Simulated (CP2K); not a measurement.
# C2H4BCl (SMILES B/C=C\Cl): IPEA1-xTB

Aim: the energy change on altering one bond length of C2H4BCl at IPEA1-xTB, from 2 runs. 

The calculation is run with CP2K 2026.2.

2 further runs of the same task are left out: 2 set aside as unsound or not needed.

## (1) The structure to begin with

C2H4BCl: 8 atoms, total charge 0, spin state singlet. SMILES: `B/C=C\Cl`. Geometry: relaxed at GFN2-xTB.

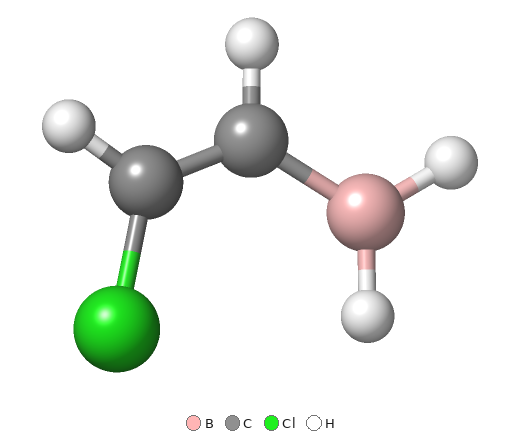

The structure, seen from a chosen angle (boron pink, carbon grey, chlorine green, hydrogen white).

## (2) Energy and gradient at IPEA1-xTB

Input file molecule.pdb:

```
HETATM    1 B    MOL A   1       0.711   0.861   0.745  1.00  0.00           B
HETATM    2 C    MOL A   1      -0.505   0.217   0.049  1.00  0.00           C
HETATM    3 C    MOL A   1      -0.513  -0.879  -0.718  1.00  0.00           C
HETATM    4 Cl   MOL A   1       0.867  -1.813  -1.091  1.00  0.00          CL
HETATM    5 H    MOL A   1       1.777   0.398   0.634  1.00  0.00           H
HETATM    6 H    MOL A   1       0.554   1.823   1.389  1.00  0.00           H
HETATM    7 H    MOL A   1      -1.484   0.670   0.169  1.00  0.00           H
HETATM    8 H    MOL A   1      -1.408  -1.278  -1.178  1.00  0.00           H
END
```

Input file molecule.inp:

```
&GLOBAL
 PROJECT molecule
 RUN_TYPE ENERGY_FORCE
 PRINT_LEVEL MEDIUM
&END GLOBAL

&FORCE_EVAL
 METHOD QUICKSTEP
 &DFT
  CHARGE 0
  MULTIPLICITY 1
  &QS
   METHOD XTB
   EPS_DEFAULT 1.0E-10
   &XTB
    GFN_TYPE TBLITE
    &TBLITE
     METHOD IPEA1
    &END TBLITE
    CHECK_ATOMIC_CHARGES F
   &END XTB
  &END QS
  &POISSON
   PERIODIC NONE
   POISSON_SOLVER ANALYTIC
  &END POISSON
  &SCF
   SCF_GUESS ATOMIC
   EPS_SCF 1.0E-07
   MAX_SCF 150
   ADDED_MOS 4
   &DIAGONALIZATION
    ALGORITHM STANDARD
   &END DIAGONALIZATION
   &MIXING
    METHOD DIRECT_P_MIXING
    ALPHA 0.4
   &END MIXING
   &SMEAR ON
    METHOD FERMI_DIRAC
    ELECTRONIC_TEMPERATURE [K] 300
   &END SMEAR
  &END SCF
  &PRINT
   &MOMENTS
    PERIODIC F
    REFERENCE COM
    MAX_MOMENT 1
   &END MOMENTS
   &MO ON
    ENERGIES T
    OCCUPATION_NUMBERS T
    NDIGITS 6
    &EACH
     QS_SCF 0
    &END EACH
    ADD_LAST NUMERIC
   &END MO
   &HIRSHFELD OFF
   &END HIRSHFELD
  &END PRINT
 &END DFT
 &SUBSYS
  &CELL
   ABC [angstrom] 11.3 11.6 10.6
   PERIODIC NONE
  &END CELL
  &TOPOLOGY
   COORD_FILE_NAME molecule.pdb
   COORD_FILE_FORMAT PDB
   CONN_FILE_FORMAT OFF
   &CENTER_COORDINATES
   &END CENTER_COORDINATES
  &END TOPOLOGY
 &END SUBSYS
 &PRINT
  &FORCES ON
  &END FORCES
 &END PRINT
&END FORCE_EVAL
```

Run with:

```console
$ OMP_NUM_THREADS=1 cp2k.psmp molecule.inp > molecule.out
```

Log:

```text
CP2K| version string:                                       CP2K version 2026.2
[...]
 GLOBAL| Method name                                                        CP2K
[...]
 GLOBAL| Run type                                                   ENERGY_FORCE
[...]
                             - Atoms:                                          8
[...]
                             - Spherical basis functions:                     32
[...]
 Number of electrons:                                                         22
[...]
  *** SCF run converged in    14 steps ***
[...]
  Fermi energy:                                                -0.36028872829367
[...]
 TB_DIPOLE| Moment [Debye]         -1.80081904      -0.61068794      -0.79063734
 TB_DIPOLE| Derivative [a.u.]       0.00000000       0.00000000       0.00000000
[...]
 ENERGY| Total FORCE_EVAL ( QS ) energy [hartree]            -12.968711001877086
 FORCES| Atomic forces [hartree/bohr]
 FORCES|   Atom     x               y               z               |f|
 FORCES|      1 -1.28523296E-02 -6.33500379E-03 -7.00432527E-03   1.59491449E-02
 FORCES|      2  1.25971811E-02  8.40621259E-03  8.53816798E-03   1.73854449E-02
 FORCES|      3  1.00983028E-02 -2.01720057E-02 -1.21236895E-02   2.56099470E-02
 FORCES|      4 -1.72664969E-02  1.16811135E-02  4.64633319E-03   2.13581072E-02
 FORCES|      5  1.12079290E-02 -4.48939365E-03 -9.06921152E-04   1.21076353E-02
 FORCES|      6 -1.11235456E-03  1.02182078E-02  6.92508606E-03   1.23937856E-02
 FORCES|      7 -5.96631370E-03  1.52342465E-03 -2.03852667E-04   6.16111011E-03
 FORCES|      8  3.29408185E-03 -8.32555457E-04  1.29201396E-04   3.40012012E-03
 FORCES| Sum    -5.24753851E-17  6.72205347E-18  1.13353337E-16
 FORCES| Total atomic force                                       1.25091291E-16
[...]
```

It took 0.26 s on 1 thread of Arm Neoverse V1, shared host.

## (3) The distorted shape

Input file molecule.pdb:

```
HETATM    1 B    MOL A   1       1.024   1.000   0.906  1.00  0.00           B
HETATM    2 C    MOL A   1      -0.192   0.357   0.210  1.00  0.00           C
HETATM    3 C    MOL A   1      -0.199  -0.739  -0.557  1.00  0.00           C
HETATM    4 Cl   MOL A   1       1.180  -1.673  -0.930  1.00  0.00          CL
HETATM    5 H    MOL A   1       2.090   0.538   0.795  1.00  0.00           H
HETATM    6 H    MOL A   1       0.868   1.963   1.550  1.00  0.00           H
HETATM    7 H    MOL A   1      -1.170   0.810   0.330  1.00  0.00           H
HETATM    8 H    MOL A   1      -1.408  -1.278  -1.178  1.00  0.00           H
END
```

Input file mol.inp:

```
&GLOBAL
 PROJECT mol
 RUN_TYPE ENERGY_FORCE
 PRINT_LEVEL MEDIUM
&END GLOBAL
&FORCE_EVAL
 METHOD QS
 &DFT
  CHARGE 0
  MULTIPLICITY 1
  &QS
   METHOD XTB
   EPS_DEFAULT 1.0E-10
   &XTB
    GFN_TYPE TBLITE
    &TBLITE
     METHOD IPEA1
    &END TBLITE
    CHECK_ATOMIC_CHARGES F
   &END XTB
  &END QS
  &POISSON
   PERIODIC NONE
   POISSON_SOLVER ANALYTIC
  &END POISSON
  &SCF
   SCF_GUESS ATOMIC
   EPS_SCF 1.0E-07
   MAX_SCF 150
   ADDED_MOS 4
   &DIAGONALIZATION
    ALGORITHM STANDARD
   &END DIAGONALIZATION
   &MIXING
    METHOD DIRECT_P_MIXING
    ALPHA 0.4
   &END MIXING
   &SMEAR ON
    METHOD FERMI_DIRAC
    ELECTRONIC_TEMPERATURE [K] 300
   &END SMEAR
  &END SCF
  # extra output
  &PRINT
   &MOMENTS
    PERIODIC F
    REFERENCE COM
    MAX_MOMENT 1
   &END MOMENTS
   &MO ON
    ENERGIES T
    OCCUPATION_NUMBERS T
    NDIGITS 6
    &EACH
     QS_SCF 0
    &END EACH
    ADD_LAST NUMERIC
   &END MO
   &HIRSHFELD OFF
   &END HIRSHFELD
  &END PRINT
 &END DFT
 &SUBSYS
  &CELL
   ABC [angstrom] 11.5 11.6 10.7
   PERIODIC NONE
  &END CELL
  &TOPOLOGY
   COORD_FILE_NAME molecule.pdb
   COORD_FILE_FORMAT PDB
   CONN_FILE_FORMAT OFF
   &CENTER_COORDINATES
   &END CENTER_COORDINATES
  &END TOPOLOGY
 &END SUBSYS
 &PRINT
  &FORCES ON
  &END FORCES
 &END PRINT
&END FORCE_EVAL
```

Run with:

```console
$ OMP_NUM_THREADS=1 cp2k.psmp -i mol.inp -o mol.out
```

Log:

```text
CP2K| version string:                                       CP2K version 2026.2
[...]
 GLOBAL| Method name                                                        CP2K
[...]
 GLOBAL| Run type                                                   ENERGY_FORCE
[...]
                             - Atoms:                                          8
[...]
                             - Spherical basis functions:                     32
[...]
 Number of electrons:                                                         22
[...]
  *** SCF run converged in    15 steps ***
[...]
  Fermi energy:                                                -0.36022075057834
[...]
 TB_DIPOLE| Moment [Debye]         -1.64635880      -0.66036806      -0.79430922
 TB_DIPOLE| Derivative [a.u.]       0.00000000       0.00000000       0.00000000
[...]
 ENERGY| Total FORCE_EVAL ( QS ) energy [hartree]            -12.902620975069928
 FORCES| Atomic forces [hartree/bohr]
 FORCES|   Atom     x               y               z               |f|
 FORCES|      1 -1.19263609E-02 -6.92050911E-03 -7.38283390E-03   1.56409004E-02
 FORCES|      2  1.13799591E-03 -1.19104021E-03 -4.41363010E-04   1.70540693E-03
 FORCES|      3 -7.31976674E-02 -6.25320472E-02 -5.84948088E-02   1.12649004E-01
 FORCES|      4 -2.86714719E-02  1.43363505E-02  4.18617836E-03   3.23281353E-02
 FORCES|      5  1.14655278E-02 -4.47387147E-03 -7.97261769E-04   1.23332672E-02
 FORCES|      6 -1.66949407E-03  9.42824802E-03  6.30770939E-03   1.14658741E-02
 FORCES|      7 -5.90430933E-03  2.58443394E-03  5.57785050E-04   6.46925742E-03
 FORCES|      8  1.08765780E-01  4.87684355E-02  5.60645947E-02   1.31725449E-01
 FORCES| Sum    -1.24900090E-16 -6.93889390E-17  9.02056208E-17
 FORCES| Total atomic force                                       1.68973109E-16
[...]
```

Run time: 0.26 s. Hardware: 1 thread of Arm Neoverse V1, shared host.

## (4) Results

At IPEA1-xTB:

```
                                                         quantity         value
                                        first shape: total energy  -12.96871 Eh
           first shape: dipole moment (from atomic charges alone)        2.06 D
                                         first shape: HOMO energy     -12.68 eV
                                         first shape: LUMO energy      -8.91 eV
                                       first shape: HOMO–LUMO gap       3.78 eV
                            first shape: largest force on an atom    1.317 eV/Å
                                    distorted shape: total energy  -12.90262 Eh
       distorted shape: dipole moment (from atomic charges alone)        1.94 D
                                     distorted shape: HOMO energy     -12.69 eV
                                     distorted shape: LUMO energy      -8.91 eV
                                   distorted shape: HOMO–LUMO gap       3.78 eV
                        distorted shape: largest force on an atom    6.774 eV/Å
energy change with the C3–H8 bond stretched from 1.083 to 1.462 Å      1.798 eV
```

**Reading.** With the C3–H8 bond stretched from 1.083 to 1.462 Å the energy rises by 1.80 eV (174 kJ/mol). The first shape isn't relaxed at this level, so the change isn't measured from a minimum. The largest force (first shape) is 1.32 eV/Å: the shape isn't a stationary point for this species at this level. The dipole (first shape) comes from point charges on the atoms alone, without atomic dipoles, so it is partial. The dipole (distorted shape) comes from point charges on the atoms alone, without atomic dipoles, so it is partial.
